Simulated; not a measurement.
# One crystal, many levels of theory: Ga3As2P (zincblende [001] superlattice)

Aim: the gap of Ga3As2P (zincblende [001] superlattice) at several levels of theory on one structure, with the time that each takes.

Program: an electronic-structure code. Level of theory: density functionals, hybrids and G0W0, plane waves, PAW. Results are calculated unless marked as measured.

## (1) The structure

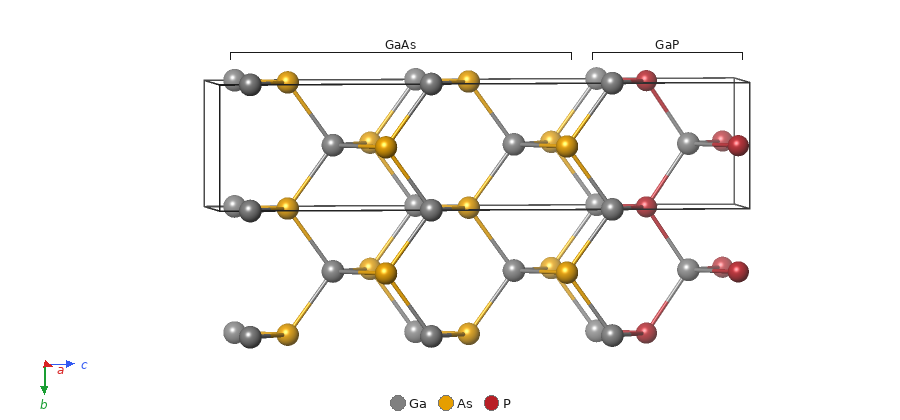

Start, viewed from the side, with the c axis across the page; gallium grey, arsenic orange, phosphorus red. 1×2×1 cells are drawn. Some periodic images of atoms are drawn too.

The cell holds 12 atoms: 6 Ga, 4 As and 2 P. Its edges and angles: a = 3.953 Å, b = 3.953 Å, c = 16.719 Å, α = 90.0°, β = 90.0°, γ = 90.0°. It derives from GaAs. Regions: GaAs, 8 atoms (4 Ga and 4 As); GaP, 4 atoms (2 Ga and 2 P). The structure's axis is c.

As a file:

```cif
data_structure
_symmetry_space_group_name_H-M 'P 1'
_symmetry_Int_Tables_number 1
_cell_length_a 3.9527
_cell_length_b 3.9527
_cell_length_c 16.7188
_cell_angle_alpha 90.000
_cell_angle_beta 90.000
_cell_angle_gamma 90.000
_cell_volume 261.21
loop_
_atom_site_label
_atom_site_type_symbol
_atom_site_fract_x
_atom_site_fract_y
_atom_site_fract_z
_atom_site_occupancy
Ga1 Ga 0.00000 0.00000 0.03954 1
As2 As 0.50000 0.00000 0.12492 1
Ga3 Ga 0.50000 0.50000 0.21019 1
As4 As 0.00000 0.50000 0.29561 1
Ga5 Ga 0.00000 0.00000 0.38102 1
As6 As 0.50000 0.00000 0.46644 1
Ga7 Ga 0.50000 0.50000 0.55186 1
As8 As 0.00000 0.50000 0.63713 1
Ga9 Ga 0.00000 0.00000 0.72251 1
P10 P 0.50000 0.00000 0.80173 1
Ga11 Ga 0.50000 0.50000 0.88102 1
P12 P 0.00000 0.50000 0.96031 1
```

The structure was relaxed with PBEsol. The runs that relaxed it are not among those shown.

The logs state that the PAW files were generated under PBE.

## (2) PBEsol on the 6×6×2 mesh

Levels along a band path and on the mesh show where this functional puts the band edges.

This step: DFT, PBEsol, plane waves, PAW; PAW set soft_1.

Contents of input.yaml:

```yaml
crystal:
  lattice:
    - [3.9526667531, 0.0, 0.0]
    - [0.0, 3.9526667531, 0.0]
    - [0.0, 0.0, 16.7187632196]
  atoms:
    - { symbol: Ga, position: [0.0, 0.0, 0.0395351084] }
    - { symbol: As, position: [0.5, 0.0, 0.1249220021] }
    - { symbol: Ga, position: [0.5, 0.5, 0.2101910291] }
    - { symbol: As, position: [0.0, 0.5, 0.2956087313] }
    - { symbol: Ga, position: [0.0, 0.0, 0.381024283] }
    - { symbol: As, position: [0.5, 0.0, 0.4664398346] }
    - { symbol: Ga, position: [0.5, 0.5, 0.5518575369] }
    - { symbol: As, position: [0.0, 0.5, 0.6371265638] }
    - { symbol: Ga, position: [0.0, 0.0, 0.7225134575] }
    - { symbol: P, position: [0.5, 0.0, 0.8017342396] }
    - { symbol: Ga, position: [0.5, 0.5, 0.881024283] }
    - { symbol: P, position: [0.0, 0.5, 0.9603143264] }
kpoints:
  mp_grid: { grid: [6, 6, 2] }
  band_path:
    path:
      - [[0.0, 0.0, 0.0], [0.0, 0.5, 0.0], [0.5, 0.5, 0.0], [0.0, 0.0, 0.0], [0.0, 0.0, 0.5], [0.0, 0.5, 0.5], [0.5, 0.5, 0.5], [0.0, 0.0, 0.5]]
      - [[0.0, 0.5, 0.0], [0.0, 0.5, 0.5]]
      - [[0.5, 0.5, 0.0], [0.5, 0.5, 0.5]]
    npoints: 10
hamiltonian:
  xc: pbesol
  pseudopotentials: { kind: paw, paw: { folder: soft_1 }, xc_functional: pbe }
scf:
  occupations: { method: fermi_dirac, width: 0.02 }
  n_extra_bands: 8
output:
  eigenvalues: true
  write_density: true
  write_potential: true
  elf: true
  volumetric_format: npy
```

Command:

```
dft run input.yaml --threads 2 --pin off --max-ram 73728MiB --backend cuda --events-out ev --progress --plain --runs-dir out --devices 1 --max-vram 13GiB
```

Numbers of over 12 decimals in the logs are rounded to 6 here.

The log of the run:

```text
scf.n_extra_bands = 8 over 74 filled bands (N_el = 148.0): the run solves 82 bands
GPUs: using 1 of 1 available (devices: 1).
Engine: dft, x86_64-unknown-linux-gnu
Pseudopotentials: kind: paw
Pseudopotential: Ga, paw, valence charge 13, recommended cutoff 420 eV (normal), soft_1/Ga.paw
Pseudopotential: As, paw, valence charge 15, recommended cutoff 420 eV (normal), soft_1/As.paw
Pseudopotential: P, paw, valence charge 5, recommended cutoff 420 eV (normal), soft_1/P.paw
Functional definition: PBEsol
  exchange = pbesol_x
  correlation = pbesol_c
device memory: the entry about to start is reckoned to put 4.3 GiB on a device that reports 28.4 GiB free (of which the cap on the GPU budget leaves the run 13.0 GiB)
GPU FFT provider: cuFFT
GPU libraries: cuBLAS 13.8.2, cuFFT 12.4.0, cuSOLVER 12.3.4
Crystal: 12 atoms, lattice volume = 261.207 Å³
Basis set: ecut = 420 eV, 5143 PW (Γ)
Bands: 82, of which v1, the nominal top of the filled ones, is band 74 counted from 1 (73 counted from 0)
Symmetry: 8 space group operations
Space group: P-4m2 (ITA 115), of the structure as read, at distance tolerance 6.4e-5 Å
k-points: 20 of 72
Non-local potential: Ga, projectors of the file, l = 0: 2, l = 1: 2, l = 2: 3, l = 3: 1
Non-local potential: As, projectors of the file, l = 0: 2, l = 1: 2, l = 2: 3, l = 3: 1
Non-local potential: P, projectors of the file, l = 0: 2, l = 1: 2, l = 2: 1
PAW form: soft (Blöchl's): semilocal exchange-correlation on the pseudo side does not see the compensation charge
PAW frozen core: Ga, regenerated for the run's functional, and the local potential with it (the file was generated under x = pbe(κ = 0.804, μ = 0.219515), c = pbe(β = 0.066725))
PAW frozen core: As, regenerated for the run's functional, and the local potential with it (the file was generated under x = pbe(κ = 0.804, μ = 0.219515), c = pbe(β = 0.066725))
PAW frozen core: P, regenerated for the run's functional, and the local potential with it (the file was generated under x = pbe(κ = 0.804, μ = 0.219515), c = pbe(β = 0.066725))
PAW one-centre angular grid: Ga, 590 points (default); XC on 64 Gauss nodes
PAW one-centre angular grid: As, 590 points (default); XC on 64 Gauss nodes
PAW one-centre angular grid: P, 110 points (default); XC on 64 Gauss nodes
Initial density: superposition of atomic densities (chi_scale 0.1, normalization cell, long waves kept (reshape's long-wave potential 0.59 eV rms))
Initial wavefunctions: pseudopotential atomic-orbital guess
GPU buffer pool allocated for 87480 grid points (all kernels)
GPU transforms: local potential and band sums: pruned to the plane-wave sphere, on 27×27×120
Functional: x = pbesol(κ = 0.804, μ = 0.123457), c = pbesol(β = 0.046)
SCF iter   1: F=—  HF=-43196.630377 eV  |F-HF|=—  |Δ(HF+E_count)|=         —  Δρ=4.44e-2  dr2=6.23e0  ethr=3.10e-3  ⟨swp⟩=6.8  Hψ=6494  notcnv=0
preconditioner: auto → Resta (q_TF=auto, 2.482 Å⁻¹)  ε∞=4.2  [insulator: Δε(μ)=0.299 eV  Ē_g=13.282 eV  σ=0.020 eV  W_gap=1.00  n_scr=76 (ndim 8)  ℏωp=23.9 eV  f_vac=0.000  D(μ)=0.00/eV (n_scr^D=0)  ε∞_Penn≈4.2]
SCF iter   2: F=—  HF=-43195.740871 eV  |F-HF|=—  |Δ(HF+E_count)|=   8.90e-1  Δρ=2.48e-2  dr2=1.12e0  ethr=3.10e-3  ⟨swp⟩=2.5  Hψ=2123  notcnv=0  defer=48
SCF iter   3: F=—  HF=-43195.524847 eV  |F-HF|=—  |Δ(HF+E_count)|=   2.16e-1  Δρ=9.64e-3  dr2=2.73e-1  ethr=7.54e-4  ⟨swp⟩=2.4  Hψ=2097  notcnv=0  defer=57
SCF iter   4: F=—  HF=-43195.480758 eV  |F-HF|=—  |Δ(HF+E_count)|=   4.41e-2  Δρ=2.14e-3  dr2=1.37e-2  ethr=1.85e-4  ⟨swp⟩=3.1  Hψ=2601  notcnv=0  defer=59
SCF iter   5: F=—  HF=-43195.480608 eV  |F-HF|=—  |Δ(HF+E_count)|=   1.50e-4  Δρ=1.12e-3  dr2=3.28e-3  ethr=9.24e-6  ⟨swp⟩=2.8  Hψ=3111  notcnv=0  defer=59
SCF iter   6: F=—  HF=-43195.480135 eV  |F-HF|=—  |Δ(HF+E_count)|=   4.73e-4  Δρ=4.08e-4  dr2=6.65e-4  ethr=2.22e-6  ⟨swp⟩=2.0  Hψ=2759  notcnv=0  defer=59
SCF iter   7: F=—  HF=-43195.480357 eV  |F-HF|=—  |Δ(HF+E_count)|=   2.23e-4  Δρ=1.13e-4  dr2=5.50e-5  ethr=4.49e-7  ⟨swp⟩=2.0  Hψ=3061  notcnv=0  defer=59
SCF iter   8: F=—  HF=-43195.480863 eV  |F-HF|=—  |Δ(HF+E_count)|=   5.06e-4  Δρ=4.32e-5  dr2=4.23e-6  ethr=3.71e-8  ⟨swp⟩=2.0  Hψ=3102  notcnv=0  defer=59
SCF iter   9: F=—  HF=-43195.480873 eV  |F-HF|=—  |Δ(HF+E_count)|=   9.82e-6  Δρ=1.02e-5  dr2=2.47e-7  ethr=2.86e-9  ⟨swp⟩=2.0  Hψ=3061  notcnv=0  defer=59
SCF iter  10: F=—  HF=-43195.480873 eV  |F-HF|=—  |Δ(HF+E_count)|=   3.75e-7  Δρ=4.84e-6  dr2=5.00e-8  ethr=6.76e-11  ⟨swp⟩=11.3  Hψ=6791  notcnv=0
SCF iter  11: F=-43195.480873 eV  HF=-43195.480873 eV  |F-HF|=4.79e-9  |Δ(HF+E_count)|=   5.46e-8  Δρ=1.72e-6  dr2=6.10e-9  ethr=3.38e-11  ⟨swp⟩=3.6  Hψ=4667  notcnv=0
SCF 1 converged in 11 iterations: F = -43195.480873 eV  dr2 = 6.10e-9
[...]
device memory: the entry about to start is reckoned to put 3.6 GiB on a device that reports 28.2 GiB free (of which the cap on the GPU budget leaves the run 13.0 GiB)
NSCF: frozen V_eff on 93 k-points
SCF converged after 11 iterations
Free energy (F): -43195.480873 eV
Harris-Foulkes:  -43195.480873 eV  (|F-HF|=4.79e-9)
Internal energy: -43195.480873 eV  (E = F + TS)
E sigma→0 (E₀):  -43195.480873 eV
Fermi energy:    8.018432 eV
--- Per-component energies (eV) ---
  E_band       = -1416.121502
  E_kinetic    = 1200.937412
  E_local      = -20136.686684  (includes V_loc(G=0)·N_el)
  E_nonlocal   = -2054.709169
  E_hartree    = 11620.489955
  E_xc         = -801.859731
  E_vxc        = -754.264521  (∫ρ·V_xc dr)
  E_paw        = -20684.200019  (= ΣΔE_a)
  E_vpaw       = -2912.380584  (= ΣTr[D̂ρ^β])
  E_aug_tail   = -0.001227  (compensation charges beyond the density's cutoff)
  E_ewald      = -12348.587199
  E_core_change = 9.135788  (= ΣΔE_core)
  E_smearing   = -0.000000  (= −TS)
  E_closure    = 0.000000  (closes the sum)
  Σ components = -43195.480873   (vs F -43195.480873, Δ=0.00e0)
--- Band table (eV; the first three rows and the last of 20) ---
  k-point 0: bands = [... 70 lower, 6.6390, 7.5626, 7.5993, 7.5993, 8.4220, 8.8130, 8.8721, 9.1601, ... 4 higher]
  k-point 1: bands = [... 70 lower, 7.1257, 7.1257, 7.3695, 7.3695, 8.7662, 8.8555, 9.3466, 9.4082, ... 4 higher]
  k-point 2: bands = [... 70 lower, 6.6996, 6.7171, 6.8781, 7.4928, 9.1371, 9.5911, 9.7050, 9.7111, ... 4 higher]
  k-point 19: bands = [... 70 lower, 4.6266, 4.6551, 4.7039, 4.7039, 9.4356, 9.4356, 9.5872, 9.5872, ... 4 higher]
```

It took 11 s on 1 × NVIDIA H100 80GB HBM3 (shared by 6 runs) with 2 threads of AMD EPYC 7R13 (Zen 3), shared host; peak memory 1.1 GiB; 13 s of CPU time.

Numbers from this step:

```yaml
filled_bands: 74
gap: 0.8228 eV
valence_top_at: Γ
conduction_bottom_at: Γ
least_direct_gap: 0.8228 eV
```

Over mesh and path the gap is 0.823 eV, direct, at k = Γ.

## (3) PBEsol+SOC on the 6×6×2 mesh

This run has two-component orbitals with spin-orbit coupling.

This step: DFT, PBEsol with spin-orbit coupling, plane waves, PAW; PAW set soft_1.

Edit input.yaml of step 2 so:

```diff
@@ -22,17 +22,19 @@
     path:
-      - [[0.0, 0.0, 0.0], [0.0, 0.5, 0.0], [0.5, 0.5, 0.0], [0.0, 0.0, 0.0], [0.0, 0.0, 0.5], [0.0, 0.5, 0.5], [0.5, 0.5, 0.5], [0.0, 0.0, 0.5]]
-      - [[0.0, 0.5, 0.0], [0.0, 0.5, 0.5]]
-      - [[0.5, 0.5, 0.0], [0.5, 0.5, 0.5]]
-    npoints: 10
+      - [0.0, 0.0, 0.0]
+      - [0.0, 0.5, 0.0]
+      - [0.5, 0.5, 0.0]
+      - [0.0, 0.0, 0.5]
+      - [0.0, 0.5, 0.5]
+      - [0.5, 0.5, 0.5]
+    npoints: 1
 hamiltonian:
   xc: pbesol
-  pseudopotentials: { kind: paw, paw: { folder: soft_1 }, xc_functional: pbe }
+  pseudopotentials: { kind: paw_fr, paw: { folder: soft_1 }, xc_functional: pbe }
 scf:
   occupations: { method: fermi_dirac, width: 0.02 }
-  n_extra_bands: 8
+  n_extra_bands: 16
+magnetization:
+  noncollinear: true
+  spin_orbit: true
 output:
   eigenvalues: true
-  write_density: true
-  write_potential: true
-  elf: true
-  volumetric_format: npy
```

The log of the run:

```text
[...]
GPUs: using 1 of 1 available (devices: 1).
[...]
non-collinear run that drives no moment, with spin-orbit: no starting moment large enough to seed its density (crystal.atoms[].spin), no starting occupations that ask for one, no magnetisation constraint and no magnetic field, so the semilocal B_xc is pinned to zero
[...]
GPU FFT provider: cuFFT
GPU libraries: cuBLAS 13.8.2, cuFFT 12.4.0, cuSOLVER 12.3.4
Crystal: 12 atoms, lattice volume = 261.207 Å³
Basis set: ecut = 420 eV, 5143 PW (Γ)
Bands: 164, of which v1, the nominal top of the filled ones, is band 148 counted from 1 (147 counted from 0)
Symmetry: 8 space group operations + 8 with time reversal
[...]
k-points: 20 of 72
Projection manifold: j_resolved (fully-relativistic pseudo-atomic orbitals)
[...]
GPU buffer pool allocated for 87480 grid points (all kernels)
[...]
site 7: m = (+0.0000, +0.0000, +0.0000) μB, |m| = 0.0000 μB  (R = 1.01 Å)
  site 8: m = (+0.0000, +0.0000, +0.0000) μB, |m| = 0.0000 μB  (R = 0.98 Å)
  site 9: m = (+0.0000, +0.0000, +0.0000) μB, |m| = 0.0000 μB  (R = 0.98 Å)
  site 10: m = (+0.0000, +0.0000, +0.0000) μB, |m| = 0.0000 μB  (R = 0.98 Å)
  site 11: m = (+0.0000, +0.0000, +0.0000) μB, |m| = 0.0000 μB  (R = 0.98 Å)
Free energy (F): -43196.426210 eV
[...]
Internal energy: -43196.426210 eV  (E = F + TS)
E sigma→0 (E₀):  -43196.426210 eV
Fermi energy:    8.059539 eV
[...]
--- Band table (eV; the first three rows and the last of 20) ---
  k-point 0: bands = [... 144 lower, 7.6602, 7.6602, 7.6922, 7.6922, 8.4232, 8.4232, 8.8127, 8.8127, ... 12 higher]
  k-point 1: bands = [... 144 lower, 7.2875, 7.2875, 7.4587, 7.4587, 8.7660, 8.7660, 8.8550, 8.8550, ... 12 higher]
  k-point 2: bands = [... 144 lower, 6.8637, 6.8794, 7.5019, 7.5035, 9.1364, 9.1368, 9.5880, 9.5923, ... 12 higher]
  k-point 19: bands = [... 144 lower, 4.7133, 4.7133, 4.7258, 4.7258, 9.4222, 9.4222, 9.4478, 9.4478, ... 12 higher]
[key lines of the parts left out:]
SCF converged after 11 iterations
Magnetization: |M| = 0.0000 μB,  M = (+0.0000, +0.0000, +0.0000) μB
```

It took 12 s on 1 × NVIDIA H100 80GB HBM3 (shared by 6 runs) with 2 threads; peak memory 1.2 GiB; 15 s of CPU time.

This step gave:

| Quantity | Value |
| --- | --- |
| gap | 0.7309 eV |
| valence top at | Γ |
| conduction bottom at | Γ |
| least direct gap | 0.7309 eV |

Over mesh and listed points the gap is 0.731 eV, direct, at k = Γ. PBEsol+SOC against PBEsol: 0.731 − 0.823 = −0.092 eV, with the same mesh, set of files (read in its fully relativistic form for the spin-orbit run) and cutoff, and both edges at the same k points. The spin-orbit run sees mesh and listed points alone, so its gap is an upper bound: the coupling can move an edge off these points, the more so as this crystal has no centre of inversion, and the change over the zone, its sign included where it is small, is not known.

## (4) HSE06 on the 4×4×2 mesh

HSE06 mixes in a quarter of exact exchange at short range.

This step: DFT, HSE06, plane waves, PAW; PAW set soft_1.

Edit input.yaml of step 3 so:

```diff
@@ -19,3 +19,3 @@
 kpoints:
-  mp_grid: { grid: [6, 6, 2] }
+  mp_grid: { grid: [4, 4, 2] }
   band_path:
@@ -30,11 +30,12 @@
 hamiltonian:
-  xc: pbesol
-  pseudopotentials: { kind: paw_fr, paw: { folder: soft_1 }, xc_functional: pbe }
+  xc: hse06
+  pseudopotentials: { kind: paw, paw: { folder: soft_1 } }
 scf:
-  occupations: { method: fermi_dirac, width: 0.02 }
-  n_extra_bands: 16
-magnetization:
-  noncollinear: true
-  spin_orbit: true
+  occupations: { method: fixed }
+  n_extra_bands: 8
 output:
   eigenvalues: true
+  write_density: true
+  write_potential: true
+  elf: true
+  volumetric_format: npy
```

The log of the run:

```text
[...]
GPUs: using 1 of 1 available (devices: 1).
[...]
davidson cushion auto → on  (no smearing: the cushion is to keep the highest requested band from converging to the state above it; pin scf.eigensolver.cushion to override)
[...]
GPU FFT provider: cuFFT
GPU libraries: cuBLAS 13.8.2, cuFFT 12.4.0, cuSOLVER 12.3.4
Crystal: 12 atoms, lattice volume = 261.207 Å³
Basis set: ecut = 420 eV, 5143 PW (Γ)
[...]
E sigma→0 (E₀):  -43647.328902 eV
Fermi energy:    7.305756 eV
[...]
--- Band table (eV; the first three rows and the last of 12) ---
  k-point 0: bands = [... 70 lower, 6.2931, 7.2853, 7.3058, 7.3058, 9.1252, 9.3133, 9.3151, 9.6341, ... 4 higher]
  k-point 1: bands = [... 70 lower, 6.7969, 6.7969, 7.0787, 7.0787, 9.2471, 9.3004, 9.8990, 9.9184, ... 4 higher]
  k-point 2: bands = [... 70 lower, 6.3977, 6.4164, 6.4556, 7.0348, 9.7678, 9.8457, 9.9676, 10.4495, ... 4 higher]
  k-point 11: bands = [... 70 lower, 4.1192, 4.1558, 4.2164, 4.2164, 9.8882, 9.8882, 10.0402, 10.0402, ... 4 higher]
[key lines of the parts left out:]
Free energy (F): -43647.328902 eV
```

Wall time 65 s (1 × NVIDIA H100 80GB HBM3 (shared by 6 runs) with 2 threads); peak memory 2 GiB.

Numbers from this step:

```yaml
gap: 1.819 eV
valence_top_at: Γ
conduction_bottom_at: Γ
least_direct_gap: 1.819 eV
exact_exchange_fraction: 0.25
```

Over mesh and listed points the gap is 1.819 eV, direct, at k = Γ. HSE06 against PBEsol: 1.819 − 0.823 = +0.996 eV. The runs also differ in mesh (6×6×2 and 4×4×2), so how much of this comes from the functional alone is not known. The program's warnings for this run: metallic iterate.

(Part 1 of 2 ends here.)

[Paths, hosts, dates, memory and timing lines, banners, echoed tables and standing remarks are left out of the program output.]

[Logs are printed without paths, hosts, clocks, repeated set-up lines and the standing remarks that a program may print on its own settings, such as how far it seeks lower states.]

[Runs of the session that timed out or met a known fault of the program may be left out.]

[Cells called generated may have been cut or substituted from an entry of the Crystallography Open Database or the Materials Project.]

[Hosts, paths, dates, database ids (printed as entryN), source tags and the programs' standing remarks are cut or masked in the printed files.]

[Where an RPA ε∞ is given, it is that of the G0W0 mesh and is not shown converged in it. Names of k-points follow the symmetry that the program found, which can be lower than the space group named. Band edges on a path are those of the sampled points; other points can move an edge, and change direct to indirect where valleys lie close.]

[Hybrid gaps are those of their k-mesh and are not shown converged in it.]
